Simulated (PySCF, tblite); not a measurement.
# C6H15BN2: geometry, infrared bands and NMR shifts, part 2 of 2

tblite 0.8.0 and PySCF 2.14.0. Atoms count from 0. The steps go on from the part before.

## (4) NMR shieldings: PBE0/pcSseg-1

The job: settings as JSON, then the geometry in Å.

```
{"job": {"kind": "nmr", "xc": "PBE0", "basis": "pcSseg-1"}, "charge": 0, "multiplicity": 1}
C      3.020466     0.734554     0.181937
C      1.723728     0.867415     0.390264
C      0.845941    -0.179548     0.991130
C     -0.327387    -0.562396     0.060120
C      0.259700    -1.230526    -1.188716
C     -1.189869    -1.605331     0.787099
B     -1.223321     0.741144    -0.287464
N     -1.814770     1.474353     0.753870
N     -1.431084     1.155217    -1.610251
H      3.546842    -0.169117     0.444740
H      3.616038     1.519095    -0.254388
H      1.216092     1.782199     0.112479
H      1.437733    -1.068938     1.224886
H      0.437343     0.206604     1.929554
H      0.849374    -2.104104    -0.911256
H     -0.533294    -1.559084    -1.857578
H      0.910803    -0.542372    -1.723121
H     -1.606150    -1.198622     1.705927
H     -2.016151    -1.919044     0.152746
H     -0.599787    -2.486050     1.040998
H     -1.717143     1.239939     1.724025
H     -2.391407     2.282714     0.601994
H     -1.036880     0.687825    -2.404299
H     -1.988550     1.953837    -1.857139
```

With the program's defaults for keys left out, this is: GIAO PBE0/pcSseg-1 NMR shielding, non-relativistic, gas phase.

Output:

```text
coarse grid: 19032 points
cycle   1  E = -371.4388820213  dE =  9.571e-01  |g| = 6.583e-01  |ddm| = 4.179e+00
cycle   2  E = -371.4110135578  dE =  2.787e-02  |g| = 7.622e-01  |ddm| = 1.218e+00
cycle   3  E = -371.5476490384  dE = -1.366e-01  |g| = 5.666e-02  |ddm| = 6.875e-01
cycle   4  E = -371.5480970742  dE = -4.480e-04  |g| = 3.565e-02  |ddm| = 7.118e-02
cycle   5  E = -371.5483840183  dE = -2.869e-04  |g| = 1.062e-02  |ddm| = 3.195e-02
cycle   6  E = -371.5484111011  dE = -2.708e-05  |g| = 2.127e-03  |ddm| = 9.737e-03
cycle   7  E = -371.5484121691  dE = -1.068e-06  |g| = 3.228e-04  |ddm| = 2.105e-03
final grid: 181024 points
cycle   8  E = -371.5973874968  dE = -9.073e-05  |g| = 1.232e-02  |ddm| = 5.436e-02
cycle   9  E = -371.5973755276  dE =  1.197e-05  |g| = 1.438e-02  |ddm| = 2.212e-02
cycle  10  E = -371.5974239336  dE = -4.841e-05  |g| = 1.154e-03  |ddm| = 1.198e-02
cycle  11  E = -371.5974242091  dE = -2.755e-07  |g| = 4.739e-04  |ddm| = 1.322e-03
cycle  12  E = -371.5974242615  dE = -5.242e-08  |g| = 1.425e-04  |ddm| = 4.427e-04
cycle  13  E = -371.5974242662  dE = -4.730e-09  |g| = 3.199e-05  |ddm| = 1.435e-04
cycle  14  E = -371.5974242665  dE = -2.439e-10  |g| = 4.959e-06  |ddm| = 3.339e-05
converged SCF energy = -371.5974242665

GIAO shielding tensors (ppm)
atom      isotropic    diamagn.    paramagn.     s11        s22        s33       span
  0 C       66.550     253.441    -186.892    -46.572     89.461    156.760    203.332
  1 C       37.211     257.737    -220.526    -85.838     40.115    157.357    243.195
  2 C      132.952     249.185    -116.233    114.856    129.170    154.830     39.974
  3 C      162.440     248.538     -86.099    153.374    161.396    172.549     19.175
  4 C      161.229     250.026     -88.797    143.626    157.120    182.940     39.314
  5 C      155.871     247.647     -91.776    136.603    145.671    185.340     48.737
  6 B       71.587     195.926    -124.340     50.175     52.778    111.806     61.632
  7 N      206.011     318.292    -112.280    157.918    213.187    246.929     89.011
  8 N      201.258     317.353    -116.095    153.560    209.728    240.488     86.928
  9 H       26.398      31.734      -5.336     22.616     25.505     31.073      8.456
 10 H       26.500      29.469      -2.969     23.064     25.237     31.199      8.135
 11 H       25.478      33.413      -7.935     21.751     23.955     30.728      8.977
 12 H       30.160      34.949      -4.790     26.874     29.417     34.187      7.313
 13 H       29.311      34.068      -4.757     26.289     28.661     32.981      6.692
 14 H       31.386      33.137      -1.750     27.933     28.755     37.471      9.538
 15 H       30.860      33.131      -2.271     26.711     29.114     36.754     10.043
 16 H       30.299      33.787      -3.488     27.060     28.682     35.154      8.093
 17 H       30.691      32.210      -1.519     26.086     29.598     36.389     10.304
 18 H       30.605      30.975      -0.370     26.609     27.893     37.312     10.703
 19 H       30.978      31.812      -0.834     27.233     28.660     37.041      9.807
 20 H       29.531      33.968      -4.438     22.789     29.341     36.461     13.672
 21 H       29.541      31.300      -1.759     23.480     26.331     38.811     15.331
 22 H       29.378      33.592      -4.214     22.152     29.659     36.324     14.172
 23 H       29.583      31.086      -1.502     23.531     26.281     38.938     15.406
```

Run time: 58 s. Hardware: 1 thread of Arm Neoverse V1, shared host; peak memory 1.2 GiB.

Shifts follow as δ = σ(reference) − σ, with reference shieldings (ppm) from runs at the same level and on the same kind of geometry: ¹H TMS 31.72, ¹³C TMS 186.9, ¹⁵N NH3 267.7, ¹¹B BF3·OEt2 100.1. The references are single molecules in the gas phase, so shifts against H2O, NH3, PH3, H3PO4 or CFCl3 are not on the usual liquid scales and can be off by tens of ppm. Atoms listed in one row are averaged.

| atoms | environment | σ (ppm) | δ (ppm) | δ scaled to CDCl3 |
| --- | --- | --- | --- | --- |
| C1 | alkene CH | 37.2 | 149.7 | 144.2 |
| C0 | terminal =CH2 carbon | 66.5 | 120.4 | 115.6 |
| C2 | allylic sp3 CH2 | 133.0 | 54.0 | 50.8 |
| C4, C5 | methyl carbon | 158.6 | 28.4 | 25.8 |
| C3 | fully substituted sp3 carbon bonded to B | 162.4 | 24.5 | 22.0 |
| H11 | hydrogen on an alkene CH | 25.48 | 6.24 | 5.99 |
| H9 | hydrogen on a terminal =CH2 carbon | 26.40 | 5.32 | 5.12 |
| H10 | hydrogen on a terminal =CH2 carbon | 26.50 | 5.22 | 5.02 |
| H20, H21, H22, H23 | hydrogen on a nitrogen bonded to B | 29.51 | 2.21 | – |
| H12, H13 | hydrogen on an allylic sp3 CH2 | 29.73 | 1.98 | 1.97 |
| H14, H15, H16, H17, H18, H19 | hydrogen on a methyl carbon | 30.80 | 0.91 | 0.97 |
| B6 | boron bonded to C, 2 N | 71.6 | 28.5 | – |
| N7, N8 | nitrogen bonded to B, 2 H | 203.6 | 64.1 | – |

The scaled column applies a straight-line fit of computed shieldings to shifts measured in CDCl3 (root-mean-square error 0.16 ppm for H, 1.9 ppm for C).

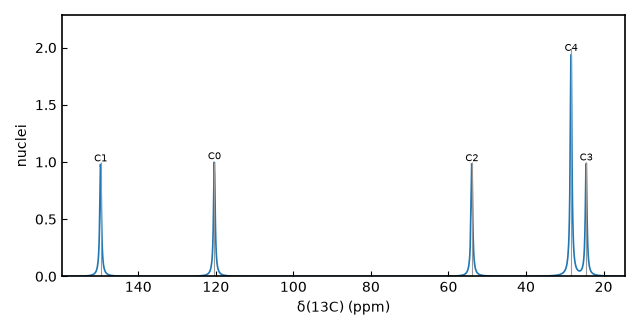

¹³C lines at the computed shifts, without couplings. Lines are broadened to a width of 0.50 ppm (Lorentzian).

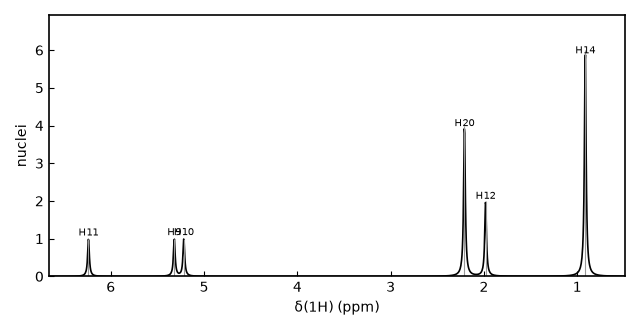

¹H lines at the computed shifts, without couplings. Lines are broadened to a width of 0.02 ppm (Lorentzian).

The run also stored atomic charges by several schemes (e):

| atoms | Mulliken | IAO | Hirshfeld | ESP fit |
| --- | --- | --- | --- | --- |
| C0 | -0.13 | -0.33 | -0.11 | -0.51 |
| C1 | -0.26 | -0.12 | -0.03 | -0.03 |
| C2 | -0.07 | -0.25 | -0.07 | -0.29 |
| C3 | -0.71 | -0.08 | -0.04 | 0.38 |
| C4, C5 | -0.16 | -0.41 | -0.12 | -0.56 |
| B6 | 0.59 | 0.27 | 0.16 | 0.68 |
| N7, N8 | -0.48 | -0.59 | -0.26 | -1.10 |

ESP fit charges:

C0 -0.51; C1 -0.03; C2 -0.29; C3 0.38; C4 -0.54; C5 -0.59; B6 0.68; N7 -1.11; N8 -1.10; H9 0.20; H10 0.18; H11 0.11; H12 0.12; H13 0.09; H14 0.14; H15 0.12; H16 0.12; H17 0.12; H18 0.15; H19 0.14; H20 0.40; H21 0.42; H22 0.39; H23 0.42

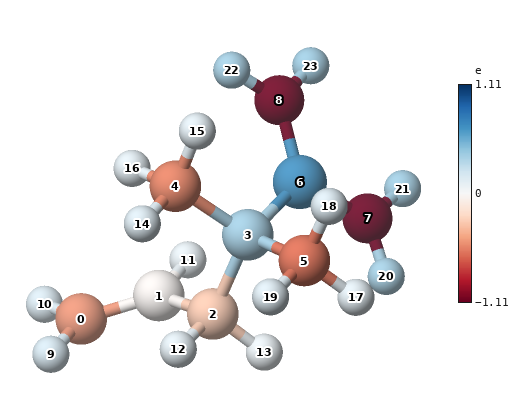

ESP fit charges, as colours on the atoms.

Mayer bond orders: C0–C1 1.99, C1–C2 1.05, C2–C3 1.00, C3–C4 1.03, C3–C5 1.04, C3–B6 0.83, B6–N7 1.22, B6–N8 1.24.

Orbitals, density, ELF and potential are computed afterwards from the orbital file.

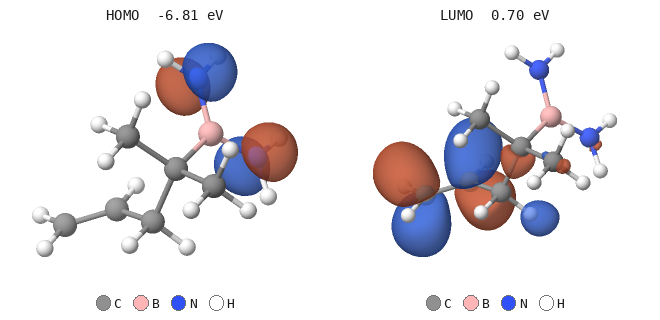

Frontier orbitals at PBE0/pcSseg-1; each surface holds 70 % of the orbital's density, blue and red mark the sign.

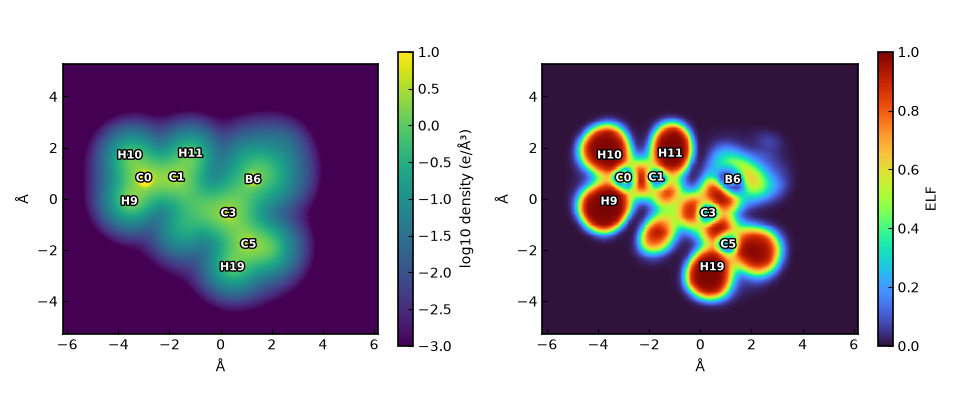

Density (left) and ELF (right) in a plane through or near 9 of the atoms.

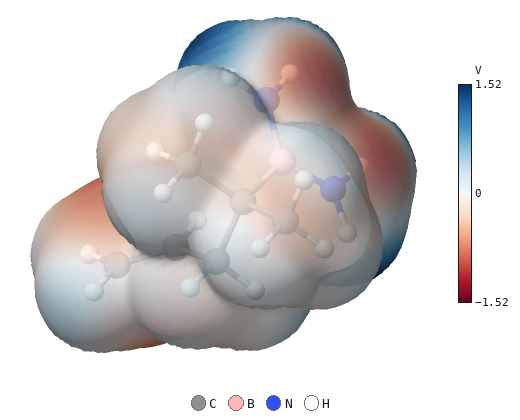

Electrostatic potential on the surface of density 0.002 e/bohr³; red is low, blue high. It runs from -0.90 V near C0 to 1.52 V near H23.

## (5) Results

What follows sums up all 2 parts.

```
                                                               quantity                                   value
                              strongest single infrared mode (GFN2-xTB)                    467 cm⁻¹, 303 km/mol
                                           zero-point energy (GFN2-xTB)                          131.1 kcal/mol
¹³C shifts against TMS (PBE0/pcSseg-1, means over atoms taken as alike)      149.7, 120.4, 54.0, 28.4, 24.5 ppm
 ¹H shifts against TMS (PBE0/pcSseg-1, means over atoms taken as alike)  6.24, 5.32, 5.22, 2.21, 1.98, 0.91 ppm
                            ¹¹B shifts against BF3·OEt2 (PBE0/pcSseg-1)                                28.5 ppm
¹⁵N shifts against NH3 (PBE0/pcSseg-1, means over atoms taken as alike)                                64.1 ppm
                                  surface potential, least and greatest                      -0.90 V and 1.52 V
```

Relaxing lowered the energy by 2.605 eV in 264 steps; the close pair that moved most is B6–N8, from 1.514 to 1.402 Å. All 66 modes are real, so the xTB geometry is a minimum. The strongest single mode, at 467 cm⁻¹, moves mainly H21 and H22. GFN2-xTB is a fitted tight-binding method: band positions and strengths are rough. Its intensities can rank the bands wrongly. At PBE0/pcSseg-1: The largest span, 243 ppm, is at C1, where the paramagnetic term is -221 ppm.
